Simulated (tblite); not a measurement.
**BSiNH2ClF (SMILES F[Si]1(Cl)BN1) at GFN1-xTB**

Wanted: a structure relaxation of BSiNH2ClF. Input form: a Python script.

The results are computed with tblite 0.8.0.

37 further runs of the same task are left out: 37 set aside as unsound or not needed.

## 1. The molecule

BSiNH2ClF: 7 atoms, total charge 0, spin state singlet. As SMILES, `F[Si]1(Cl)BN1`. The shape is that of a PBE0-D4/def2-TZVP optimisation. The run starts from this shape.

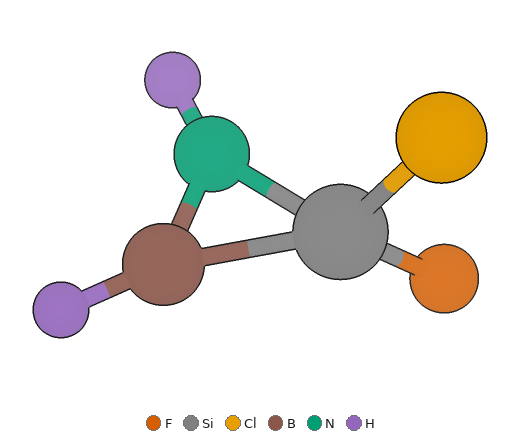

Viewed from a chosen angle; fluorine orange, silicon grey, chlorine amber, boron brown, nitrogen teal, hydrogen purple.

## 2. A structure relaxation at GFN1-xTB

Input file start.xyz:

```xyz
7
start geometry
F     -0.412200    -2.179200    -0.210300
Si    -0.003600    -0.782500     0.428000
Cl     1.448800    -1.240300     1.779600
B     -0.771300     0.907300     0.039600
N      0.347500     0.475500    -0.686800
H     -1.454900     1.876800     0.033100
H      0.906900     0.874400    -1.428900
```

Input file run.py:

```python
# GFN1-xTB geometry optimisation
import json
import numpy as np
from tblite.interface import Calculator
from tblite.interface import symbols_to_numbers
from scipy.optimize import minimize

symbols = list(map(str, np.loadtxt("start.xyz", skiprows=2, usecols=0, dtype=str, ndmin=1)))
numbers = np.array(symbols_to_numbers(symbols))
positions = np.loadtxt("start.xyz", skiprows=2, usecols=(1, 2, 3), ndmin=2) / 0.52917721

calculator = Calculator("GFN1-xTB", numbers, positions, charge=0, uhf=0)
calculator.set("verbosity", 0)
calculator.set("accuracy", 0.01)
last, frames, energies, grads = [None], [], [], []

def fun(x):
    calculator.update(x.reshape(-1, 3))
    last[0] = calculator.singlepoint(last[0])
    return float(last[0].get('energy')), last[0].get('gradient').ravel()

def show(x):
    e, g = fun(x)
    frames.append(x.reshape(-1, 3).tolist())
    energies.append(e)
    grads.append(g.reshape(-1, 3).tolist())
    print(f"{len(energies) - 1:4d} {e:16.9f} {np.abs(g).max():12.3e} {np.linalg.norm(g):12.3e}")

print("step      energy/Eh       max grad     grad norm")
show(positions.ravel())
opt = minimize(fun, positions.ravel(), jac=True, method="BFGS", callback=show, options={"gtol": 3e-05, "maxiter": 500})
print("converged:", opt.success, "-", opt.message)
fun(opt.x)
sp = last[0]
final = opt.x.reshape(-1, 3)
print("final geometry (angstrom)")
for s, p in zip(symbols, final * 0.529177210903):
    print(f"{s:<2} {p[0]:12.6f} {p[1]:12.6f} {p[2]:12.6f}")
print(f"Energy: {sp.get('energy') * 627.5095:.8f} kcal/mol")
eps = np.atleast_2d(sp.get("orbital-energies")) * 27.211386
occ = np.atleast_2d(sp.get("orbital-occupations"))
filled = occ.sum(axis=0) if eps.shape[0] == 1 else occ[0]
homo = np.nonzero(filled > 0.5)[0].max()
print(f"HOMO {eps[0, homo]:.4f} eV")
if homo + 1 < eps.shape[1]:
    print(f"LUMO {eps[0, homo + 1]:.4f} eV, gap {eps[0, homo + 1] - eps[0, homo]:.4f} eV")
mu = sp.get("dipole") * 2.541746
print(f"|mu|: {np.linalg.norm(mu):.4f} D, components " + " ".join(f"{c:.4f}" for c in mu))
q = sp.get("charges")
print("Charges:", " ".join(f"{s}{i + 1}={c:+.4f}" for i, (s, c) in enumerate(zip(symbols, q))))
out = {k: np.asarray(sp.get(k)).tolist() for k in ("energy", "gradient", "charges", "dipole", "orbital-energies", "orbital-occupations")}
out.update(symbols=symbols, positions=(positions * 0.529177210903).tolist(), final=final.tolist(), frames=frames, step_energies=energies, grads=grads, success=bool(opt.success))
json.dump(out, open("results.json", "w"))
```

Started as:

```bash
$ python run.py
```

Standard output:

```text
step      energy/Eh       max grad     grad norm
   0    -17.054429030    3.553e-02    7.038e-02
   1    -17.056803341    1.471e-02    2.806e-02
   2    -17.057390831    8.395e-03    1.621e-02
   3    -17.057808600    3.791e-03    8.254e-03
   4    -17.057891383    4.416e-03    7.957e-03
   5    -17.058026141    4.519e-03    7.785e-03
   6    -17.058205170    4.153e-03    8.141e-03
   7    -17.058294488    4.600e-03    6.822e-03
   8    -17.058366458    3.383e-03    4.651e-03
   9    -17.058397748    1.868e-03    3.886e-03
  10    -17.058424826    1.984e-03    3.739e-03
  11    -17.058449399    1.575e-03    3.676e-03
  12    -17.058472516    1.706e-03    3.244e-03
  13    -17.058488117    1.581e-03    2.563e-03
  14    -17.058497709    1.032e-03    2.033e-03
  15    -17.058503919    7.068e-04    1.627e-03
  16    -17.058507734    5.750e-04    1.286e-03
  17    -17.058510273    6.733e-04    1.182e-03
  18    -17.058513059    6.743e-04    1.360e-03
  19    -17.058517227    9.090e-04    1.702e-03
  20    -17.058522572    1.035e-03    1.784e-03
  21    -17.058526780    7.976e-04    1.272e-03
  22    -17.058528639    4.358e-04    7.460e-04
  23    -17.058529455    2.537e-04    6.780e-04
  24    -17.058530366    3.761e-04    7.994e-04
  25    -17.058531761    5.002e-04    9.494e-04
  26    -17.058533454    4.459e-04    9.441e-04
  27    -17.058534782    3.824e-04    7.786e-04
  28    -17.058535746    3.225e-04    6.769e-04
  29    -17.058536538    3.457e-04    6.492e-04
  30    -17.058537235    2.755e-04    5.425e-04
  31    -17.058537627    1.885e-04    3.516e-04
  32    -17.058537792    1.446e-04    2.691e-04
  33    -17.058537921    1.883e-04    2.968e-04
  34    -17.058538127    2.157e-04    3.793e-04
  35    -17.058538450    2.110e-04    4.505e-04
  36    -17.058538818    1.440e-04    3.971e-04
  37    -17.058538992    8.872e-05    2.345e-04
  38    -17.058539062    6.670e-05    1.532e-04
  39    -17.058539101    7.343e-05    1.671e-04
  40    -17.058539165    1.018e-04    2.100e-04
  41    -17.058539269    1.196e-04    2.563e-04
  42    -17.058539420    1.084e-04    2.618e-04
  43    -17.058539511    7.012e-05    1.679e-04
  44    -17.058539542    3.205e-05    6.327e-05
  45    -17.058539547    1.805e-05    3.524e-05
converged: True - Optimization terminated successfully.
final geometry (angstrom)
F     -0.447213    -2.164435    -0.194344
Si     0.011945    -0.796893     0.487782
Cl     1.463062    -1.289451     1.787497
B     -0.778215     0.882884     0.047369
N      0.388234     0.480585    -0.697640
H     -1.441323     1.859375    -0.032165
H      0.864710     0.959935    -1.444200
Energy: -10704.39562204 kcal/mol
HOMO -10.6856 eV
LUMO -6.5618 eV, gap 4.1239 eV
|mu|: 1.6130 D, components 0.4087 1.3854 -0.7180
Charges: F1=-0.2426 Si2=+0.4149 Cl3=-0.0804 B4=+0.2071 N5=-0.4153 H6=-0.0874 H7=+0.2036
```

Run time: 1.6 s. Hardware: 1 thread of Intel Xeon at 2.70GHz, shared host.

The path in brief:

| step | energy from the first frame kept (eV) | largest force (eV/Å) |
| --- | --- | --- |
| 0 | 0.0000 | 2.5606 |
| 2 | -0.0806 | 0.5721 |
| 4 | -0.0942 | 0.2820 |
| 6 | -0.1028 | 0.2420 |
| 8 | -0.1071 | 0.1836 |
| 10 | -0.1087 | 0.1297 |
| 12 | -0.1100 | 0.0971 |
| 14 | -0.1107 | 0.0575 |
| 16 | -0.1110 | 0.0359 |
| 18 | -0.1111 | 0.0384 |
| 20 | -0.1114 | 0.0565 |
| 22 | -0.1116 | 0.0241 |
| 24 | -0.1116 | 0.0276 |
| 26 | -0.1117 | 0.0293 |
| 28 | -0.1117 | 0.0208 |
| 30 | -0.1118 | 0.0187 |
| 32 | -0.1118 | 0.0080 |
| 34 | -0.1118 | 0.0132 |
| 36 | -0.1118 | 0.0104 |
| 38 | -0.1118 | 0.0042 |
| 40 | -0.1118 | 0.0056 |
| 42 | -0.1118 | 0.0077 |
| 44 | -0.1119 | 0.0017 |
| 45 | -0.1119 | 0.0009 |

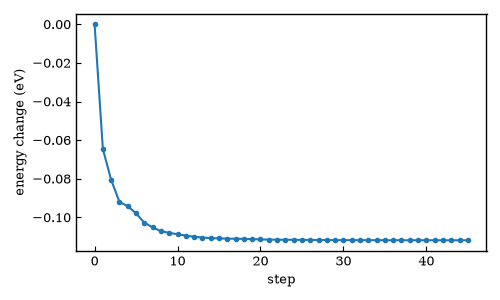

Energy along the run.

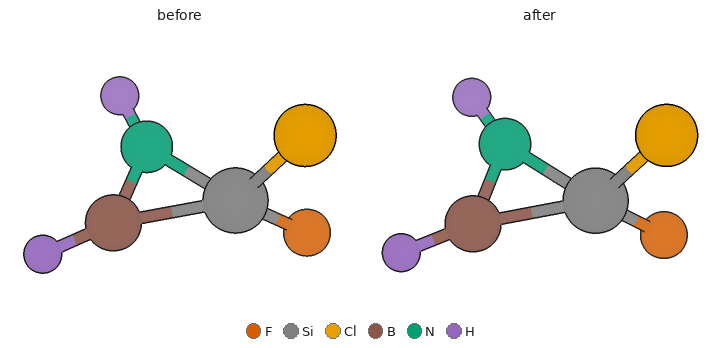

Before and after, at one scale.

After the run. Bond lengths: F1–Si2 1.596 Å, Si2–Cl3 2.009 Å, Si2–B4 1.908 Å, Si2–N5 1.783 Å, B4–N5 1.441 Å, B4–H6 1.183 Å, N5–H7 1.007 Å. Some angles: F1–Si2–Cl3 105.9°, F1–Si2–B4 122.5°, F1–Si2–N5 113.0°, Cl3–Si2–B4 131.6°, Cl3–Si2–N5 117.0°, B4–Si2–N5 45.8°, Si2–B4–N5 62.5°, Si2–N5–B4 71.7°, Si2–B4–H6 167.0°, N5–B4–H6 130.5°.

## 3. Results

At GFN1-xTB:

| quantity | value |
| --- | --- |
| total energy at the end | -17.05854 Eh |
| dipole moment | 1.61 D |
| HOMO energy | -10.69 eV |
| LUMO energy | -6.56 eV |
| HOMO–LUMO gap | 4.12 eV |

At the final geometry: Bond lengths: F1–Si2 1.596 Å, Si2–Cl3 2.009 Å, Si2–B4 1.908 Å, Si2–N5 1.783 Å, B4–N5 1.441 Å, B4–H6 1.183 Å, N5–H7 1.007 Å. Some angles: F1–Si2–Cl3 105.9°, F1–Si2–B4 122.5°, F1–Si2–N5 113.0°, Cl3–Si2–B4 131.6°, Cl3–Si2–N5 117.0°, B4–Si2–N5 45.8°, Si2–B4–N5 62.5°, Si2–N5–B4 71.7°, Si2–B4–H6 167.0°, N5–B4–H6 130.5°. The optimisation took 45 steps and changed the energy by -0.112 eV. Mulliken charges run from -0.42 on N5 to +0.41 on Si2.
